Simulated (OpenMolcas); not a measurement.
# doublet AlHClF+: levels of theory compared

We compute a comparison of 6 runs (UHF/STO-3G, U-r2SCAN/STO-3G, UB3LYP/STO-3G, UM06-2X/STO-3G, UPBE0/STO-3G, ROMP2/STO-3G) of doublet AlHClF+. 

The results are computed with OpenMolcas 26.06.

4 further runs of the same task are left out: 3 that didn't finish, 1 set aside as unsound or not needed.

## Step 1: The molecule

AlHClF+ has 4 atoms, charge +1, and is taken as a doublet. As SMILES of the parent species, `[F][AlH][Cl]`. The shape comes from GFN2-xTB, which is rough for such elements, and wasn't checked as a minimum. That shape belongs to the parent species and isn't relaxed for this state.

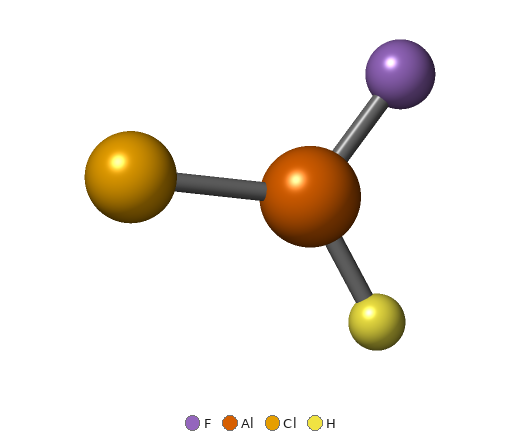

Viewed from a chosen angle; fluorine purple, aluminium orange, chlorine amber, hydrogen yellow.

## Step 2: The energy at UHF/STO-3G (run 1)

Contents of job.input:

```
* AlClFH Hartree-Fock

&GATEWAY
 BasLib = $CurrDir
 Coord
 4
 angstrom
 F        0.511540      -0.961280       1.247950
 Al       0.062570       0.041320       0.018420
 Cl      -1.614690      -0.246020      -1.063620
 H        1.040570       1.165980      -0.202740
 Basis = STO-3G
 Group = NoSym

&SEWARD

&SCF
 UHF
 Charge = 1
 Spin = 2
 Thresholds = 1e-10 1e-07 1e-07 1e-05
 PrOrbitals = 1 1
```

The basis set STO-3G is read from a file made from the Basis Set Exchange's data (not shown).

The run is started by

```console
$ export MOLCAS_MEM=1860
$ pymolcas job.input > job.log
```

Output:

```text
--- Start Module: gateway ---
[...]
--- Stop Module: gateway /rc=_RC_ALL_IS_WELL_ ---
--- Start Module: seward ---
[...]
      Basis functions           24
--- Stop Module: seward /rc=_RC_ALL_IS_WELL_ ---
--- Start Module: scf ---
[...]
       Convergence after  42 Iterations
[...]
::    Total SCF energy                               -792.0434315577
[...]
      Total spin, S                                     0.5011037128
[...]
      Total electronic charge=   39.000000
      Total            charge=    1.000000
[...]
      Dipole Moment (debye):
      Origin of the operator (angstrom)=   -0.5370   -0.2999   -0.1610
                   X=  5.1282E+00               Y= -4.4990E-01               Z=  4.4952E+00           Total=  6.8343E+00
      Center of Charge (angstrom)
[...]
--- Stop Module: scf /rc=_RC_ALL_IS_WELL_ ---
[...]
```

Wall time 2 s (1 thread of Arm Neoverse V2, shared host); peak memory 0.37 GiB.

## Step 3: A single-point energy at U-r2SCAN/STO-3G (run 2)

Contents of job.inp:

```
>>> EXPORT MOLCAS_PRINT=2

&GATEWAY
 BasLib
 $CurrDir
 Coord
 4
 angstrom
 F        0.511540      -0.961280       1.247950
 Al       0.062570       0.041320       0.018420
 Cl      -1.614690      -0.246020      -1.063620
 H        1.040570       1.165980      -0.202740
 Basis
 STO-3G
 Group
 NoSym

&SEWARD
 GridInput
 Grid=UltraFine
 End of Grid

&SCF
 UHF
 Charge
 1
 Spin
 2
 KSDFT
 2
 1.0 MGGA_X_R2SCAN
 1.0 MGGA_C_R2SCAN
 Thresholds
 1e-10 1e-07 1e-07 1e-05
 PrOrbitals
 1 1
```

The basis set STO-3G is read from a file made from the Basis Set Exchange's data (not shown).

The run is started by

```console
$ export MOLCAS_MEM=1860
$ pymolcas job.inp > job.log
```

Output:

```text
--- Start Module: gateway ---
[...]
--- Stop Module: gateway /rc=_RC_ALL_IS_WELL_ ---
--- Start Module: seward ---
[...]
      Basis functions           24
--- Stop Module: seward /rc=_RC_ALL_IS_WELL_ ---
--- Start Module: scf ---
[...]
       Convergence after  28 Iterations
[...]
::    Total KS-DFT energy                            -793.4246360809
[...]
      Total spin, S                                     0.5029185250
[...]
      Total electronic charge=   39.000000
      Total            charge=    1.000000
[...]
      Dipole Moment (debye):
      Origin of the operator (angstrom)=   -0.5370   -0.2999   -0.1610
                   X=  3.2366E+00               Y=  1.2386E+00               Z=  1.5095E+00           Total=  3.7800E+00
      Center of Charge (angstrom)
[...]
--- Stop Module: scf /rc=_RC_ALL_IS_WELL_ ---
[...]
```

It took 11 s on 1 thread of Arm Neoverse V2, shared host; peak memory 0.37 GiB.

Runs 3 to 4 aren't shown in full; the table further down has their settings and results.

## Step 4: The energy at UPBE0/STO-3G (run 5)

Contents of job.input:

```
* AlClFH Kohn-Sham DFT
>>> EXPORT MOLCAS_PRINT=2

&GATEWAY
  BasLib
  $CurrDir
  Coord
  4
  angstrom
  F        0.511540      -0.961280       1.247950
  Al       0.062570       0.041320       0.018420
  Cl      -1.614690      -0.246020      -1.063620
  H        1.040570       1.165980      -0.202740
  Basis
  STO-3G
  Group
  NoSym

&SEWARD
  GridInput
  Grid=UltraFine
  End of Grid

&SCF
  UHF
  Charge
  1
  Spin
  2
  KSDFT
  PBE0
  Thresholds
  1e-10 1e-07 1e-07 1e-05
  PrOrbitals
  1 1
```

The basis set STO-3G is read from a file made from the Basis Set Exchange's data (not shown).

The run is started by

```console
$ export MOLCAS_MEM=1860
$ pymolcas job.input > job.log
```

Output:

```text
--- Start Module: gateway ---
[...]
--- Stop Module: gateway /rc=_RC_ALL_IS_WELL_ ---
--- Start Module: seward ---
[...]
      Basis functions           24
--- Stop Module: seward /rc=_RC_ALL_IS_WELL_ ---
--- Start Module: scf ---
[...]
       Convergence after  21 Iterations
[...]
::    Total KS-DFT energy                            -793.1452239118
[...]
      Total spin, S                                     0.5036446716
[...]
      Total electronic charge=   39.000000
      Total            charge=    1.000000
[...]
      Dipole Moment (debye):
      Origin of the operator (angstrom)=   -0.5370   -0.2999   -0.1610
                   X=  3.5211E+00               Y=  1.2224E+00               Z=  1.7496E+00           Total=  4.1175E+00
      Center of Charge (angstrom)
[...]
--- Stop Module: scf /rc=_RC_ALL_IS_WELL_ ---
[...]
```

Run time: 6.3 s. Hardware: 1 thread of Arm Neoverse V2, shared host; peak memory 0.37 GiB.

## Step 5: The energy at ROMP2/STO-3G (run 6)

Contents of job.input:

```
* AlClFH ROMP2

&GATEWAY
  BasLib=$CurrDir
  Coord
  4
  angstrom
  F        0.511540      -0.961280       1.247950
  Al       0.062570       0.041320       0.018420
  Cl      -1.614690      -0.246020      -1.063620
  H        1.040570       1.165980      -0.202740
  Basis=STO-3G
  Group=NoSym

&SEWARD

&SCF
  UHF
  Charge=1
  Spin=2
  Thresholds=1e-10 1e-07 1e-07 1e-05
  PrOrbitals=1 1

&RASSCF
  FileOrb=$Project.UnaOrb
  Spin=2
  Nactel=1 0 0
  Inactive=19
  Ras2=1
  OutOrbitals=Canonical
  OrbListing=Nothing

&CASPT2
  IPEA=0.0
  Frozen=11
```

The basis set STO-3G is read from a file made from the Basis Set Exchange's data (not shown).

The run is started by

```console
$ export MOLCAS_MEM=1860
$ pymolcas job.input > job.log
```

Output:

```text
--- Start Module: gateway ---
[...]
--- Stop Module: gateway /rc=_RC_ALL_IS_WELL_ ---
[...]
      Basis functions           24
[...]
       Convergence after  42 Iterations
[...]
::    Total SCF energy                               -792.0434315577
[...]
      Total spin, S                                     0.5011037128
[...]
--- Start Module: rasscf ---
[...]
      Number of active orbitals                  1
[...]
      Spin quantum number                      0.5
[...]
      Active orbitals                            1
[...]
      Number of CSFs                             1
[...]
      Number of root(s) required                 1
[...]
      Convergence after 13 iterations
[...]
      printout of CI-coefficients larger than  0.05 for root  1
      energy=    -792.042730
      conf/sym  1     Coeff  Weight
             1  u   1.00000 1.00000
      Natural orbitals and occupation numbers for root  1
      sym 1:   1.000000
      ************************************************************************************************************************
      *                                                    Final results                                                     *
[...]
::    RASSCF root number  1 Total energy:   -792.04273030
[...]
      Total electronic charge=   39.000000
      Total            charge=    1.000000
[...]
      Dipole Moment (debye):
      Origin of the operator (angstrom)=   -0.5370   -0.2999   -0.1610
                   X=  5.1310E+00               Y= -4.6469E-01               Z=  4.5104E+00           Total=  6.8474E+00
      Center of Charge (angstrom)
[...]
--- Stop Module: rasscf /rc=_RC_ALL_IS_WELL_ ---
--- Start Module: caspt2 ---
[...]
      E2 (Variational):          -0.0360203704
      Total energy:            -792.0787506663
[...]
      Reference weight:           0.97598
[...]
::    CASPT2 Root  1     Total energy:   -792.07875067
[...]
```

Run time: 2.7 s. Hardware: 1 thread of Arm Neoverse V2, shared host; peak memory 0.37 GiB.

## Step 6: All runs side by side

| run | level | integration grid | frozen core orbitals | energy (Eh) | HOMO energy (eV) | LUMO energy (eV) | ⟨S²⟩ | wall time |
| --- | --- | --- | --- | --- | --- | --- | --- | --- |
| 1 | UHF/STO-3G | – | – | -792.043432 | -16.41 | -5.56 | 0.752 | 2 s |
| 2 | U-r2SCAN/STO-3G | UltraFine | – | -793.424636 | -13.26 | -12.89 | 0.756 | 11 s |
| 3 | UB3LYP/STO-3G | UltraFine | – | -793.465224 | -13.81 | -12.36 | 0.756 | 8.4 s |
| 4 | UM06-2X/STO-3G | UltraFine | – | -793.487083 | -14.96 | -11.54 | 0.762 | 11 s |
| 5 | UPBE0/STO-3G | UltraFine | – | -793.145224 | -13.98 | -12.22 | 0.757 | 6.3 s |
| 6 | ROMP2/STO-3G | – | 11 | -792.078751 | – | – | – | 2.7 s |

## Step 7: Results

| quantity | value |
| --- | --- |
| run 6: total energy | -792.07875 Eh |

In words: Totals of different functionals can't be ranked against each other. In runs 1, 2, 3, 4, 5, 6 the basis is minimal, so the values are rough. All runs together took 42 s, the longest 11 s.
